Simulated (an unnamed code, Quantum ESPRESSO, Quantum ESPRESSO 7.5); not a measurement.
**Hf2CS2 MXene, 1 layer: biaxial strain by an ASE script**

Aim: band edges, gap and stiffness of Hf2CS2 MXene, 1 layer under biaxial strain.

Program: Quantum ESPRESSO 7.5. Level of theory: plane-wave DFT, PBE, GBRV ultrasoft pseudopotentials (geometry by the unnamed code with PAW datasets; geometry under PBE). Results are calculated unless marked as measured.

## (1) The structure

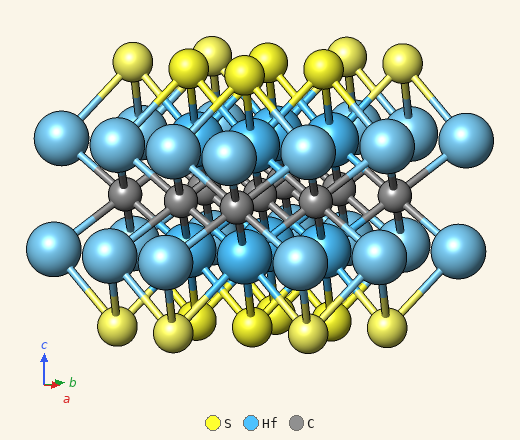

Start, viewed from the side, with the c axis up; sulfur yellow, hafnium blue, carbon grey. 2×2×1 cells are drawn. Some periodic images of atoms are drawn too.

The cell holds 5 atoms: 2 S, 2 Hf and 1 C. Cell: a = 3.289 Å, b = 3.289 Å, c = 21.220 Å, α = 90.0°, β = 90.0°, γ = 120.0°. It derives from Hf2CS2. Vacuum lies along c.

As a file:

```cif
data_structure
_symmetry_space_group_name_H-M 'P 1'
_symmetry_Int_Tables_number 1
_cell_length_a 3.2890
_cell_length_b 3.2890
_cell_length_c 21.2203
_cell_angle_alpha 90.000
_cell_angle_beta 90.000
_cell_angle_gamma 120.000
_cell_volume 198.80
loop_
_atom_site_label
_atom_site_type_symbol
_atom_site_fract_x
_atom_site_fract_y
_atom_site_fract_z
_atom_site_occupancy
S1 S 0.33333 0.66667 0.35344 1
Hf2 Hf 0.66667 0.33333 0.43884 1
C3 C 0.00000 0.00000 0.50000 1
Hf4 Hf 0.33333 0.66667 0.56116 1
S5 S 0.66667 0.33333 0.64656 1
```

## (2) Relaxation with the unnamed code

The geometry comes first, from a plane-wave PAW code, so that the later runs on this slab share one structure.

Input file input.yaml:

```yaml
crystal:
  lattice:
    - [3.289, 0.0, 0.0]
    - [-1.6445, 2.848357553, 0.0]
    - [0.0, 0.0, 21.2202985305]
  atoms:
    - { symbol: S, position: [0.3333333333, 0.6666666667, 0.3534351785] }
    - { symbol: Hf, position: [0.6666666667, 0.3333333333, 0.4388438493] }
    - { symbol: C, position: [0.0, 0.0, 0.5] }
    - { symbol: Hf, position: [0.3333333333, 0.6666666667, 0.5611561507] }
    - { symbol: S, position: [0.6666666667, 0.3333333333, 0.6465648215] }
kpoints:
  mp_grid: { grid: [12, 12, 1] }
hamiltonian:
  xc: pbe
scf:
  occupations: { method: fermi_dirac, width: 0.05 }
  convergence: { dr2_threshold: 1.0e-08 }
efield:
  axis: 3
  dipole_correction: true
  ramp_position: 0.97
  ramp_width: 0.04
relax:
  f_tol: 0.01
  cell: { fix: [c, alpha, beta] }
output:
  write_potential: true
  write_density: true
  volumetric_format: npy
```

The run is started by

```bash
> dft run input.yaml --threads 2 --pin off --max-ram 4096MiB --backend cpu --events-out ev --progress --plain --runs-dir out
```

Numbers of over 12 decimals in the logs are rounded to 6 here.

The program printed:

```text
Warning: relax.cell: scf.convergence.dr2_threshold = 1e-8 eV is looser than the 5e-10 eV advised for a relaxation that steers and ends on the stress (1e-10 eV for each atom of the cell: 5). What an SCF threshold leaves in a stress goes as its square root, and in the free energy as the threshold itself, and one threshold admits the most on a small cell: [figures from the program's tests cut] Set scf.convergence.dr2_threshold to 5e-10 eV or tighter. The threshold is an SCF's pass mark: one that does not reach it within its budget of iterations ends unconverged, or closes short of it on a stop that the run arms, and scf.convergence.dr2_threshold's page says what that costs each kind of run
Engine: dft, aarch64-unknown-linux-gnu
Pseudopotentials: kind: paw
Pseudopotential: S, paw, valence charge 6, recommended cutoff 420 eV (normal), S.paw
Pseudopotential: Hf, paw, valence charge 26, recommended cutoff 420 eV (normal), Hf.paw
Pseudopotential: C, paw, valence charge 4, recommended cutoff 420 eV (normal), C.paw
Functional definition: PBE
  parameter kappa = 0.804
  parameter beta = 0.066725
  exchange = pbe_x(kappa = kappa, mu = beta*pi^2/3)
  correlation = pbe_c(beta = beta)
Crystal: 5 atoms, lattice volume = 198.797 Å³
Basis set: ecut = 420 eV, 3983 PW (Γ), exchange–correlation on 48×48×288 points (8 copies of the dense FFT grid, shifted against one another)
Bands: 41, of which v1, the nominal top of the filled ones, is band 34 counted from 1 (33 counted from 0)
Symmetry: 6 space group operations
k-points: 19 of 144 (time reversal used)
Non-local potential: S, projectors of the file, l = 0: 2, l = 1: 2, l = 2: 2
Non-local potential: Hf, projectors of the file, l = 0: 3, l = 1: 2, l = 2: 2, l = 3: 3
Non-local potential: C, projectors of the file, l = 0: 2, l = 1: 2, l = 2: 1
PAW form: soft (Blöchl's): semilocal exchange-correlation on the pseudo side does not see the compensation charge
PAW one-centre angular grid: S, 110 points (default); XC on 64 Gauss nodes
PAW one-centre angular grid: Hf, 590 points (default); XC on 64 Gauss nodes
PAW one-centre angular grid: C, 110 points (default); XC on 64 Gauss nodes
Initial density: superposition of atomic densities (neutral atoms: chi_scale 0, normalization atom), corrected by the library's trained network
Initial wavefunctions: pseudopotential atomic-orbital guess
Functional: x = pbe(κ = 0.804, μ = 0.219515), c = pbe(β = 0.066725)
SCF iter   1: F=—  HF=-33503.231129 eV  |F-HF|=—  |Δ(HF+E_count)|=         —  Δρ=2.77e-3  dr2=4.64e-2  ethr=1.77e-3  p=0.001 e·Å  D=7.03e-4 V/Å  ΔV_dip=-0.01 eV  dr2_dipole=3.00e-5  V_vac-E_F(+/−)=6.02/6.04 eV  ⟨swp⟩=8.1  Hψ=3456  notcnv=0  defer=4
efield: sawtooth ramp at fractional position 0.9700 (set: `efield.ramp_position`, or a place that a band, a saddle search or an elastic batch's reference lends), width 0.0400; the density the first Hamiltonian is built on has a dipole p = 0.001 e·Å; the dipole correction subtracts the counter field D = 7.03e-4 V/Å, which shifts the + side's vacuum level by -0.01 eV against the − side's; the planar-averaged density in the ramp window peaks in size at 6.0e-5 e/Å³
preconditioner: auto → LDOS  [insulator: Δε(μ)=0.166 eV  Ē_g=16.152 eV  σ=0.050 eV  W_gap=0.51  n_scr=32 (ndim 8)  ℏωp=21.1 eV  f_vac=0.567  D(μ)=2.20/eV (n_scr^D=8)  ε∞_Penn≈2.7  β→1.0]
SCF iter   2: F=—  HF=-33503.233772 eV  |F-HF|=—  |Δ(HF+E_count)|=   2.64e-3  Δρ=1.96e-3  dr2=9.24e-3  ethr=6.83e-5  p=-0.000 e·Å  D=-3.93e-5 V/Å  ΔV_dip=0.00 eV  dr2_dipole=4.38e-7  V_vac-E_F(+/−)=6.11/6.11 eV  ⟨swp⟩=2.6  Hψ=1682  notcnv=0  defer=29
SCF iter   3: F=—  HF=-33503.232021 eV  |F-HF|=—  |Δ(HF+E_count)|=   1.75e-3  Δρ=6.87e-4  dr2=1.87e-3  ethr=1.36e-5  p=0.000 e·Å  D=6.34e-5 V/Å  ΔV_dip=-0.00 eV  dr2_dipole=1.08e-6  V_vac-E_F(+/−)=6.14/6.14 eV  ⟨swp⟩=2.4  Hψ=1472  notcnv=0  defer=29
SCF iter   4: F=—  HF=-33503.231611 eV  |F-HF|=—  |Δ(HF+E_count)|=   4.10e-4  Δρ=1.74e-4  dr2=1.25e-4  ethr=2.74e-6  p=0.000 e·Å  D=1.67e-5 V/Å  ΔV_dip=-0.00 eV  dr2_dipole=6.44e-8  V_vac-E_F(+/−)=6.12/6.12 eV  ⟨swp⟩=2.8  Hψ=1669  notcnv=0  defer=29
SCF iter   5: F=—  HF=-33503.231607 eV  |F-HF|=—  |Δ(HF+E_count)|=   3.82e-6  Δρ=4.27e-5  dr2=3.89e-6  ethr=1.83e-7  p=-0.000 e·Å  D=-1.83e-6 V/Å  ΔV_dip=0.00 eV  dr2_dipole=2.86e-12  V_vac-E_F(+/−)=6.13/6.13 eV  ⟨swp⟩=2.0  Hψ=1335  notcnv=0  defer=29
SCF iter   6: F=—  HF=-33503.231628 eV  |F-HF|=—  |Δ(HF+E_count)|=   2.06e-5  Δρ=1.76e-5  dr2=4.84e-7  ethr=5.72e-9  p=-0.000 e·Å  D=-1.04e-6 V/Å  ΔV_dip=0.00 eV  dr2_dipole=3.15e-10  V_vac-E_F(+/−)=6.13/6.13 eV  ⟨swp⟩=2.7  Hψ=1611  notcnv=0  defer=29
SCF iter   7: F=—  HF=-33503.231628 eV  |F-HF|=—  |Δ(HF+E_count)|=   3.90e-7  Δρ=5.31e-6  dr2=4.44e-8  ethr=7.12e-10  p=-0.000 e·Å  D=-4.37e-7 V/Å  ΔV_dip=0.00 eV  dr2_dipole=1.44e-10  V_vac-E_F(+/−)=6.13/6.13 eV  ⟨swp⟩=2.4  Hψ=1497  notcnv=0  defer=29
SCF iter   8: F=-33503.231628 eV  HF=-33503.231628 eV  |F-HF|=3.47e-8  |Δ(HF+E_count)|=   8.46e-8  Δρ=1.59e-6  dr2=3.18e-9  ethr=1.47e-11  p=0.000 e·Å  D=5.82e-8 V/Å  ΔV_dip=-0.00 eV  dr2_dipole=2.23e-11  V_vac-E_F(+/−)=6.13/6.13 eV  ⟨swp⟩=11.3  Hψ=6738  notcnv=0
SCF 1 converged in 8 iterations: F = -33503.231628 eV  dr2 = 3.18e-9
  greatest PAW one-centre occupation: 0.998 electrons in one spin orbital (limit 2), on the Hf atom at site 3 (counted from 0), in its partial waves of l = 0
relax step   1: F+E_penalty+E_count = -33503.23162841 eV  Δ(F+E_penalty+E_count) = +0.000e0 eV  max|allowed force component| = 2.008e0 eV/Å  Δτ_max = 0.0000 Å  P = +0.603 GPa  Ω = 198.797 Å³  fix = [c, alpha, beta]  reactions: c -4.377 GPa  (8 SCF iters, accepted)
Crystal: 5 atoms, lattice volume = 208.826 Å³
Basis set: ecut = 420 eV, 4091 PW (Γ), exchange–correlation on 48×48×288 points (8 copies of the dense FFT grid, shifted against one another)
Initial density: handed on by an earlier stage of this run
Initial wavefunctions: those handed on with the density
iter 1 solved again at ethr=4.04e-4 eV; its pass at ethr=3.10e-3 eV (dr2=2.74e-1 eV) is discarded
SCF iter   1: F=—  HF=-33503.864389 eV  |F-HF|=—  |Δ(HF+E_count)|=         —  Δρ=8.82e-3  dr2=2.79e-1  ethr=4.04e-4  p=0.000 e·Å  D=7.18e-8 V/Å  ΔV_dip=-0.00 eV  dr2_dipole=1.45e-11  V_vac-E_F(+/−)=6.13/6.13 eV  ⟨swp⟩=2.3  Hψ=4640  notcnv=0
[...]
SCF iter   8: F=-33503.535584 eV  HF=-33503.535584 eV  |F-HF|=5.68e-8  |Δ(HF+E_count)|=   3.70e-7  Δρ=1.99e-6  dr2=7.62e-9  ethr=1.47e-11  p=0.000 e·Å  D=2.27e-6 V/Å  ΔV_dip=-0.00 eV  dr2_dipole=5.31e-10  V_vac-E_F(+/−)=6.37/6.37 eV  ⟨swp⟩=10.7  Hψ=6450  notcnv=0
SCF 3 converged in 8 iterations: F = -33503.535584 eV  dr2 = 7.62e-9
relax step   3: F+E_penalty+E_count = -33503.53558425 eV  Δ(F+E_penalty+E_count) = +2.664e-1 eV  max|allowed force component| = 2.139e0 eV/Å  Δτ_max = 0.1939 Å  P = +0.249 GPa  Ω = 228.202 Å³  energy of the carried Pulay correction = -6.741e-3 eV  fix = [c, alpha, beta]  (8 SCF iters, rejected (line search))
[...]
relax step   4: F+E_penalty+E_count = -33503.87413763 eV  Δ(F+E_penalty+E_count) = -7.213e-2 eV  max|allowed force component| = 4.028e-2 eV/Å  Δτ_max = 0.0413 Å  P = -0.275 GPa  Ω = 218.451 Å³  energy of the carried Pulay correction = -4.611e-3 eV  fix = [c, alpha, beta]  reactions: c -0.098 GPa  (9 SCF iters, accepted)
[...]
relax step   5: F+E_penalty+E_count = -33503.87565091 eV  Δ(F+E_penalty+E_count) = -1.513e-3 eV  max|allowed force component| = 4.089e-2 eV/Å  Δτ_max = 0.0013 Å  P = +0.059 GPa  Ω = 217.267 Å³  energy of the carried Pulay correction = -4.345e-3 eV  fix = [c, alpha, beta]  reactions: c +0.117 GPa  (7 SCF iters, accepted)
[...]
relax step   6: F+E_penalty+E_count = -33503.87583909 eV  Δ(F+E_penalty+E_count) = -1.882e-4 eV  max|allowed force component| = 5.441e-3 eV/Å  Δτ_max = 0.0053 Å  P = -0.010 GPa  Ω = 217.122 Å³  energy of the carried Pulay correction = -4.313e-3 eV  fix = [c, alpha, beta]  reactions: c -0.034 GPa  (6 SCF iters, accepted)
Initial wavefunctions: pseudopotential atomic-orbital guess (no wavefunctions were taken with the density)
iter 1 solved again at ethr=1.31e-6 eV; its pass at ethr=3.10e-3 eV (dr2=8.88e-4 eV) is discarded
SCF iter   1: F=—  HF=-33503.881919 eV  |F-HF|=—  |Δ(HF+E_count)|=         —  Δρ=1.54e-4  dr2=1.09e-5  ethr=1.31e-6  p=0.000 e·Å  D=1.83e-7 V/Å  ΔV_dip=-0.00 eV  dr2_dipole=1.07e-13  V_vac-E_F(+/−)=6.21/6.21 eV  ⟨swp⟩=3.6  Hψ=5609  notcnv=0
efield: sawtooth ramp at fractional position 0.9700 (set: `efield.ramp_position`, or a place that a band, a saddle search or an elastic batch's reference lends), width 0.0400; the density the first Hamiltonian is built on has a dipole p = 0.000 e·Å; the dipole correction subtracts the counter field D = 1.83e-7 V/Å, which shifts the + side's vacuum level by -0.00 eV against the − side's; the planar-averaged density in the ramp window peaks in size at 1.6e-7 e/Å³
preconditioner: auto → LDOS  [insulator: Δε(μ)=0.220 eV  Ē_g=16.246 eV  σ=0.050 eV  W_gap=0.76  n_scr=44 (ndim 8)  ℏωp=20.2 eV  f_vac=0.591  D(μ)=0.50/eV (n_scr^D=4)  ε∞_Penn≈2.5  β→1.0]
SCF iter   2: F=—  HF=-33503.881861 eV  |F-HF|=—  |Δ(HF+E_count)|=   5.82e-5  Δρ=1.10e-4  dr2=3.56e-5  ethr=1.60e-8  p=-0.000 e·Å  D=-7.80e-7 V/Å  ΔV_dip=0.00 eV  dr2_dipole=3.74e-11  V_vac-E_F(+/−)=6.21/6.21 eV  ⟨swp⟩=3.0  Hψ=1900  notcnv=0
SCF iter   3: F=—  HF=-33503.881836 eV  |F-HF|=—  |Δ(HF+E_count)|=   2.44e-5  Δρ=3.29e-5  dr2=4.06e-6  ethr=1.60e-8  p=-0.000 e·Å  D=-1.91e-7 V/Å  ΔV_dip=0.00 eV  dr2_dipole=3.09e-12  V_vac-E_F(+/−)=6.21/6.21 eV  ⟨swp⟩=2.9  Hψ=1792  notcnv=0
SCF iter   4: F=—  HF=-33503.881821 eV  |F-HF|=—  |Δ(HF+E_count)|=   1.56e-5  Δρ=9.19e-6  dr2=2.24e-7  ethr=5.97e-9  p=0.000 e·Å  D=2.43e-7 V/Å  ΔV_dip=-0.00 eV  dr2_dipole=3.71e-12  V_vac-E_F(+/−)=6.21/6.21 eV  ⟨swp⟩=2.4  Hψ=1168  notcnv=0
SCF iter   5: F=-33503.881820 eV  HF=-33503.881820 eV  |F-HF|=1.34e-9  |Δ(HF+E_count)|=   9.81e-8  Δρ=1.69e-6  dr2=6.86e-9  ethr=1.47e-11  p=0.000 e·Å  D=2.92e-8 V/Å  ΔV_dip=-0.00 eV  dr2_dipole=1.23e-13  V_vac-E_F(+/−)=6.21/6.21 eV  ⟨swp⟩=10.8  Hψ=7100  notcnv=0
SCF 7 converged in 5 iterations: F = -33503.881820 eV  dr2 = 6.86e-9
relax step   7: F+E_penalty+E_count = -33503.88182044 eV  Δ(F+E_penalty+E_count) = -5.981e-3 eV  max|allowed force component| = 6.468e-3 eV/Å  Δτ_max = 0.0000 Å  P = +0.014 GPa  Ω = 217.122 Å³  fix = [c, alpha, beta]  reactions: c -0.025 GPa  stress off target by 3.31e-2 GPa on what of the cell is left free  SCF on the basis re-selected at this cell (its energy is not comparable with the rows above)  (5 SCF iters)
basis re-selected at this cell: Δ(F+E_penalty+E_count) = -5.981e-3 eV, ΔP = +0.024 GPa vs the last step (what re-selecting the basis moved, of the pressure what is left beyond the Pulay correction that the steps carried, after the strain that the cell walked since its last selection, with what the two solves' SCF thresholds leave and, on support functions, any second-order correction that the steps lacked; it is no m [...]
SCF converged after 5 iterations
Free energy (F): -33503.881820 eV
Harris-Foulkes:  -33503.881820 eV  (|F-HF|=1.34e-9)
Internal energy: -33503.877073 eV  (E = F + TS)
E sigma→0 (E₀):  -33503.879447 eV
Entropy (-TS):   -0.004747 eV (-0.949 meV/atom)
Fermi energy:    1.534889 eV
Dipole field:    D = 0.000000 V/Å  (p = 0.000001 e·Å, saw-weighted, corrected)
Work function:   Φ+ = 6.2069 eV   Φ− = 6.2069 eV
Levels:          The Fermi level and band energies are counted from a zero that moves with the ramp; work functions are not
--- Per-component energies (eV) ---
  E_band       = -937.084704
  E_kinetic    = 1143.979895
  E_local      = -85733.491820  (includes V_loc(G=0)·N_el)
  E_nonlocal   = -2404.068206
  E_hartree    = 41995.697963
  E_xc         = -842.358053
  E_vxc        = -766.869132  (∫ρ·V_xc dr)
  E_paw        = -15153.785017  (= ΣΔE_a)
  E_vpaw       = 2831.985746  (= ΣTr[D̂ρ^β])
  E_aug_tail   = 0.000007  (compensation charges beyond the density's cutoff)
  E_efield     = 0.000000  (sawtooth field / dipole correction)
  E_vefield    = -0.000007  (∫n·V_field dr)
  E_ewald      = 27490.148157
  E_smearing   = -0.004747  (= −TS)
  E_closure    = -0.000000  (closes the sum)
  Σ components = -33503.881820   (vs F -33503.881820, Δ=0.00e0)
--- Forces (eV/Å), atoms counted from 1 ---
  atom   1  S     -0.00000000     0.00000000     0.00646840
  atom   2  Hf     0.00000000    -0.00000000    -0.00130502
  atom   3  C     -0.00000000     0.00000000    -0.00000111
  atom   4  Hf     0.00000000     0.00000000     0.00130580
  atom   5  S      0.00000000    -0.00000000    -0.00646850
  max |Σ_I F_I| component: 4.24e-7 eV/Å
--- Stress (GPa, compression-positive) ---
        0.033077       0.000000       0.000000
        0.000000       0.033077       0.000000
        0.000000       0.000000      -0.024831
  P = ⅓ Tr σ = 0.0138 GPa (0.138 kbar)
--- Band table (eV; the first three rows and the last of 19) ---
  k-point 0: bands = [... 30 lower, 0.3059, 1.0237, 2.0356, 2.0356, 3.1886, 3.1886, 3.4968, 4.9996, ... 3 higher]
  k-point 1: bands = [... 30 lower, 0.2974, 1.2155, 1.3170, 1.6845, 3.0972, 3.5336, 3.7898, 4.9449, ... 3 higher]
  k-point 2: bands = [... 30 lower, 0.0722, 0.2406, 1.1741, 1.1946, 2.6156, 4.0365, 4.2952, 4.8778, ... 3 higher]
  k-point 18: bands = [... 30 lower, -0.8503, -0.5316, -0.4995, -0.4995, 4.4661, 4.4661, 4.5445, 6.2271, ... 3 higher]
--- Relaxed structure (6 steps of the walk, 5 accepted, 1 SCFs on fresh bases) ---
  F+E_penalty+E_count = -33503.88182044 eV   max|allowed force component| = 6.468e-3 eV/Å   (the final SCF, on the basis selected at the relaxed cell)
  cell:  # Å, volume = 217.1223 Å³
    - [3.437250, 0.0, 0]
    - [-1.718625, 2.976746, 0]
    - [0, 0, 21.2202985305]
  atoms:
    - { symbol: S, position: [0.333333, 0.666667, 0.364349] }
    - { symbol: Hf, position: [0.666667, 0.333333, 0.437624] }
    - { symbol: C, position: [0, 0, 0.500000] }
    - { symbol: Hf, position: [0.333333, 0.666667, 0.562376] }
    - { symbol: S, position: [0.666667, 0.333333, 0.635651] }
```

The job ended after 91 s (2 threads of Arm Neoverse N1, shared host; peak memory 0.51 GiB).

Step by step:

| step | energy less that of the first step (eV) | largest force component (eV/Å) | pressure (GPa) | volume (Å³) |
| --- | --- | --- | --- | --- |
| 1 | 0.0000 | 2.0076 | 0.60 | 198.80 |
| 2 | -0.5704 | 0.6968 | 1.64 | 208.83 |
| 3 | -0.3040 | 2.1394 | 0.25 | 228.20 |
| 4 | -0.6425 | 0.0403 | -0.27 | 218.45 |
| 5 | -0.6440 | 0.0409 | 0.06 | 217.27 |
| 6 | -0.6442 | 0.0054 | -0.01 | 217.12 |
| 7* | -0.6502 | 0.0065 | 0.01 | 217.12 |

Relaxation steps marked * repeat the geometry before them on a plane-wave basis chosen anew for their cell, so energy and pressure can jump there. Relaxation step 3 was tried and not accepted.

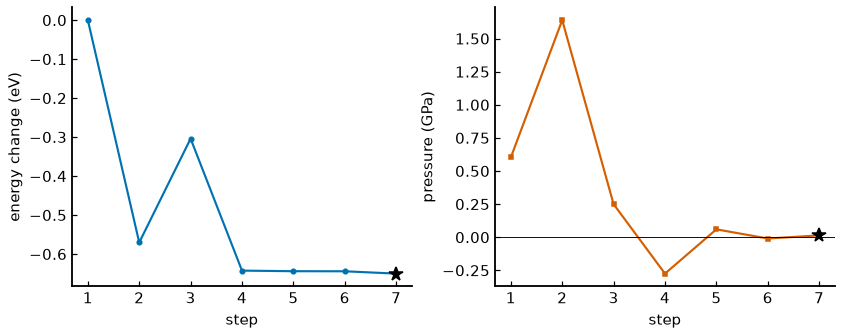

Energy and pressure along the relaxation. Stars mark steps on a basis chosen anew.

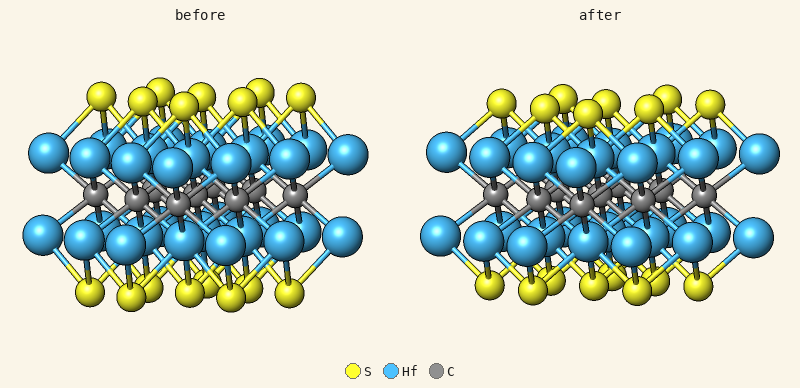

The structure before and after the relaxation, drawn at the same scale.

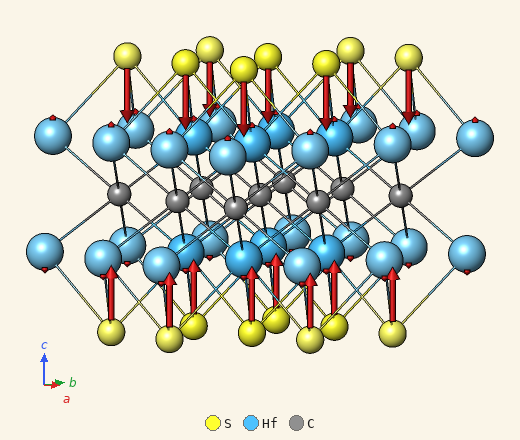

Displacements in the relaxation, exaggerated, measured against the changing cell; the longest in the cell stands for 0.23 Å. 2×2×1 cells are drawn. Some periodic images of atoms are drawn too.

| cell as run | before | after | change |
| --- | --- | --- | --- |
| a (Å) | 3.289 | 3.437 | +4.5 % |
| b (Å) | 3.289 | 3.437 | +4.5 % |

The atoms that moved most (Å, along periodic axes as changes of fractional coordinates times the final cell, across vacuum about the mean position):

| atom | dx | dy | dz | length |
| --- | --- | --- | --- | --- |
| S5 | 0.000 | 0.000 | -0.232 | 0.232 |
| S1 | 0.000 | 0.000 | 0.232 | 0.232 |
| Hf2 | 0.000 | 0.000 | -0.026 | 0.026 |
| Hf4 | 0.000 | 0.000 | 0.026 | 0.026 |

Final coordinates:

```xyz
5
Lattice="3.4373 0.0000 0.0000 -1.7186 2.9767 0.0000 0.0000 0.0000 21.2203" Properties=species:S:1:pos:R:3
S     0.0000    1.9845    7.7316
Hf    1.7186    0.9922    9.2865
C     0.0000    0.0000   10.6101
Hf    0.0000    1.9845   11.9338
S     1.7186    0.9922   13.4887
```

Read from the output:

```
free energy                     : -33503.8818 eV
energy at zero smearing         : -33503.8794 eV
smearing term TS                : 0.004747 eV
Fermi energy                    : 1.535 eV
symmetry operations             : 6
work function of the upper face : 6.207 eV
work function of the lower face : 6.207 eV
dipole along the normal         : 5.78e-7 e·Å
```

(Part 1 of 2 ends here.)

[Logs are printed without paths, hosts, clocks, repeated set-up lines and the standing remarks that a program may print on its own settings, such as how far it seeks lower states.]

[Hosts, paths, dates, database ids (printed as entryN), source tags and the programs' standing remarks are cut or masked in the printed files.]

[Maps of the electrostatic potential energy from the unnamed code leave out the sawtooth potential of an applied field or a dipole correction, so their vacuum need not be flat; planar profiles and work functions include it.]
